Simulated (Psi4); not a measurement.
# C2HF3 (trifluoroethylene): BHLYP/def2-SVPD

What is the vertical ionisation energy of C2HF3 (trifluoroethylene) at BHLYP/def2-SVPD? 

The results are computed with Psi4 1.11.

### 1 The molecule

C2HF3 has 6 atoms, charge 0, and is taken as a singlet. As SMILES, `FC=C(F)F`. The shape is that of a PBE0-D4/def2-TZVP optimisation.

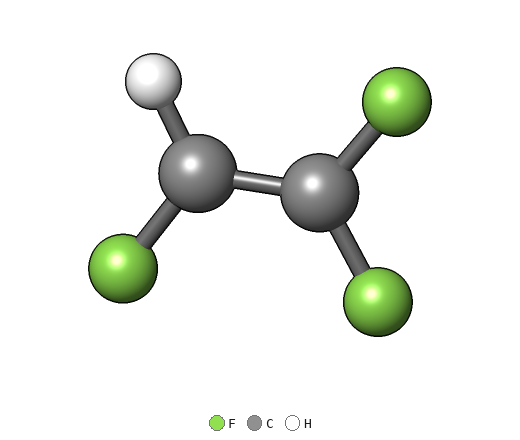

The structure, seen from a chosen angle (fluorine green, carbon grey, hydrogen white).

### 2 Energy and gradient at BHLYP/def2-SVPD

Input file c2hf3.py:

```python
import psi4

psi4.set_memory(1600000000)
psi4.set_num_threads(1)
psi4.set_output_file('run.log', False)

geom = psi4.geometry("""
0 1
F     -1.67429735    -1.46567158     2.47913170
C     -0.66764024     0.34317426     1.04615238
C      0.64760914    -0.22922378    -0.99512978
F      1.09188375    -2.52108362    -1.80525537
F      1.67335248     1.48721446    -2.46250211
H     -0.99135032     2.26464779     1.65048680
units au
symmetry c1
""")

psi4.set_options({
    'basis': 'def2-SVPD',
    'puream': True,
    'e_convergence': 1e-09,
    'd_convergence': 1e-08,
    'scf_type': 'pk',
    'dft_radial_points': 99,
    'dft_spherical_points': 590,
})

e_tot, wfn = psi4.gradient('BHHLYP', molecule=geom, return_wfn=True)
psi4.oeprop(wfn, 'MULLIKEN_CHARGES', 'LOWDIN_CHARGES', 'MAYER_INDICES', title='BHHLYP')
print('gradient / Eh bohr^-1')
print(e_tot.np.round(6))
print(f'energy = {wfn.energy():.10f} Eh')
```

On the command line:

```bash
$ python c2hf3.py
```

run.log (excerpt; [...] marks lines left out):

```text
[...]
  Running in c1 symmetry.
[...]
  Nuclear repulsion =  173.973934946271527
[...]
  Multiplicity = 1
[...]
  Nalpha       = 20
  Nbeta        = 20
[...]
    Number of basis functions: 117
[...]
   @RKS iter   1:  -375.79718227936570   -2.32456e-01   3.55016e-03 ADIIS/DIIS
[...]
   @RKS iter  11:  -375.86354435655318   -1.02318e-11   6.24579e-09 DIIS
[...]
    Orbital Energies [Eh]
    ---------------------
    Doubly Occupied:
       1A    -25.381232     2A    -25.381150     3A    -25.353973
       4A    -10.795922     5A    -10.708026     6A     -1.464644
       7A     -1.402704     8A     -1.393741     9A     -0.915176
      10A     -0.765607    11A     -0.707184    12A     -0.689945
      13A     -0.654120    14A     -0.623240    15A     -0.582922
      16A     -0.577608    17A     -0.573602    18A     -0.551682
      19A     -0.499553    20A     -0.333309
[...]
  @RKS Final Energy:  -375.86354435655318
   => Energetics <=
    Nuclear Repulsion Energy =            173.9739349462715268
    One-Electron Energy =                -865.1459751634373561
    Two-Electron Energy =                 337.2937696215487335
    DFT Exchange-Correlation Energy =     -21.9852737609360211
    Empirical Dispersion Energy =           0.0000000000000000
    VV10 Nonlocal Energy =                  0.0000000000000000
    Total Energy =                       -375.8635443565531773
[...]
 Multipole Moments:
 ------------------------------------------------------------------------------------
     Multipole            Electronic (a.u.)      Nuclear  (a.u.)        Total (a.u.)
 ------------------------------------------------------------------------------------
 L = 1.  Multiply by 2.5417464519 to convert [e a0] to [Debye]
 Dipole X            :          0.7387180           -0.7984015           -0.0596835
 Dipole Y            :         -1.2996129            1.8358430            0.5362302
 Dipole Z            :         -1.2025748            1.3244476            0.1218728
 Magnitude           :                                                    0.5531346
[...]
  -Total Gradient:
     Atom            X                  Y                   Z
    ------   -----------------  -----------------  -----------------
       1       -0.002775361777    -0.004568968883     0.003972347702
       2       -0.000223961777     0.004947876789     0.000648856366
       3       -0.001233130690     0.000986906752     0.001924895618
       4        0.001235366859    -0.007884814264    -0.002340091775
       5        0.003059673021     0.005865221201    -0.004328453416
       6       -0.000065172526     0.000652615222     0.000126319909
[...]
  Mulliken Charges: (a.u.)
   Center  Symbol    Alpha    Beta     Spin     Total
       1     F     4.77193  4.77193  0.00000 -0.54386
       2     C     2.77383  2.77383  0.00000  0.45235
       3     C     2.40143  2.40143  0.00000  1.19713
       4     F     4.76146  4.76146  0.00000 -0.52292
       5     F     4.74912  4.74912  0.00000 -0.49825
       6     H     0.54223  0.54223  0.00000 -0.08445
   Total alpha = 20.00000, Total beta = 20.00000, Total charge = -0.00000
  Lowdin Charges: (a.u.)
   Center  Symbol    Alpha    Beta     Spin     Total
[...]
```

The script printed:

```text
gradient / Eh bohr^-1
[[-2.775e-03 -4.569e-03  3.972e-03]
 [-2.240e-04  4.948e-03  6.490e-04]
 [-1.233e-03  9.870e-04  1.925e-03]
 [ 1.235e-03 -7.885e-03 -2.340e-03]
 [ 3.060e-03  5.865e-03 -4.328e-03]
 [-6.500e-05  6.530e-04  1.260e-04]]
energy = -375.8635443566 Eh
```

Wall time 35 s (1 thread of Intel Xeon Platinum 8259CL at 2.50GHz (Skylake/Cascade Lake), shared host); peak memory 0.69 GiB.

### 3 The doublet cation at the same level

Input file calc.dat:

```
memory 1.6 GB

molecule molecule1 {
  1 2
  F     -0.886000    -0.775600     1.311900
  C     -0.353300     0.181600     0.553600
  C      0.342700    -0.121300    -0.526600
  F      0.577800    -1.334100    -0.955300
  F      0.885500     0.787000    -1.303100
  H     -0.524600     1.198400     0.873400
  units angstrom
  symmetry c1
}

set basis def2-SVPD
set reference uks
set puream true
set e_convergence 1e-09
set d_convergence 1e-08
set scf_type pk
set dft_radial_points 99
set dft_spherical_points 590
set maxiter 200

E, wfn = gradient("bhhlyp", return_wfn=True)
oeprop(wfn, "WIBERG_LOWDIN_INDICES", "LOWDIN_CHARGES", "MULLIKEN_CHARGES", title="BHHLYP")
```

On the command line:

```bash
$ psi4 calc.dat calc.out -n 1
```

calc.out (excerpt; [...] marks lines left out):

```text
[...]
  Running in c1 symmetry.
[...]
  Nuclear repulsion =  173.973934715587177
[...]
  Multiplicity = 2
[...]
  Nalpha       = 20
  Nbeta        = 19
[...]
    Number of basis functions: 117
[...]
   @UKS iter   1:  -375.41831057236880    1.46416e-01   3.31400e-03 DIIS/ADIIS
[...]
   @UKS iter  14:  -375.47654736309175   -6.65068e-12   7.88723e-09 DIIS
[...]
   @S^2 Observed:                7.530028510E-01
[...]
  @UKS Final Energy:  -375.47654736309175
   => Energetics <=
    Nuclear Repulsion Energy =            173.9739347155871769
    One-Electron Energy =                -853.3308403008296636
    Two-Electron Energy =                 325.6466793499105279
    DFT Exchange-Correlation Energy =     -21.7663211277598734
    Empirical Dispersion Energy =           0.0000000000000000
    VV10 Nonlocal Energy =                  0.0000000000000000
    Total Energy =                       -375.4765473630917541
[...]
 Multipole Moments:
 ------------------------------------------------------------------------------------
     Multipole            Electronic (a.u.)      Nuclear  (a.u.)        Total (a.u.)
 ------------------------------------------------------------------------------------
 L = 1.  Multiply by 2.5417464519 to convert [e a0] to [Debye]
 Dipole X            :          0.5002261           -0.7984015           -0.2981754
 Dipole Y            :         -0.8598656            1.8358430            0.9759775
 Dipole Z            :         -0.8131218            1.3244476            0.5113258
 Magnitude           :                                                    1.1414441
[...]
  -Total Gradient:
     Atom            X                  Y                   Z
    ------   -----------------  -----------------  -----------------
       1       -0.031693254576    -0.047155628188     0.045672902083
       2        0.077644296331     0.023961361821    -0.117152125040
       3       -0.095573878906     0.048761899791     0.148715817260
       4        0.016765410270    -0.057607864218    -0.028908009089
       5        0.031862962649     0.038458969341    -0.046431360589
       6        0.000991674198    -0.006419614776    -0.001893023601
[...]
```

It took 54 s on 1 thread of Intel Xeon Platinum 8259CL at 2.50GHz (Skylake/Cascade Lake), shared host; peak memory 0.69 GiB.

### 4 What came out

Level: BHLYP/def2-SVPD.

| quantity | value |
| --- | --- |
| singlet C2HF3: total energy | -375.86354 Eh |
| singlet C2HF3: dipole moment | 1.41 D |
| singlet C2HF3: HOMO energy | -9.07 eV |
| singlet C2HF3: LUMO energy | 0.96 eV |
| singlet C2HF3: HOMO–LUMO gap | 10.03 eV |
| singlet C2HF3: largest force on an atom | 0.428 eV/Å |
| doublet cation: total energy | -375.47655 Eh |
| doublet cation: HOMO energy (highest over α and β) | -18.33 eV |
| doublet cation: LUMO energy (lowest over α and β) | -12.02 eV |
| doublet cation: ⟨S²⟩ | 0.753 |
| doublet cation: largest force on an atom | 9.430 eV/Å |
| vertical ionisation energy (to the doublet cation) | 10.531 eV |

What this shows: The vertical ionisation energy comes to 10.53 eV (243 kcal/mol). The largest force (singlet C2HF3) is 0.43 eV/Å: the shape isn't a stationary point for this species at this level. The negative HOMO energy of the first species, 9.07 eV, lies 1.46 eV below that difference.
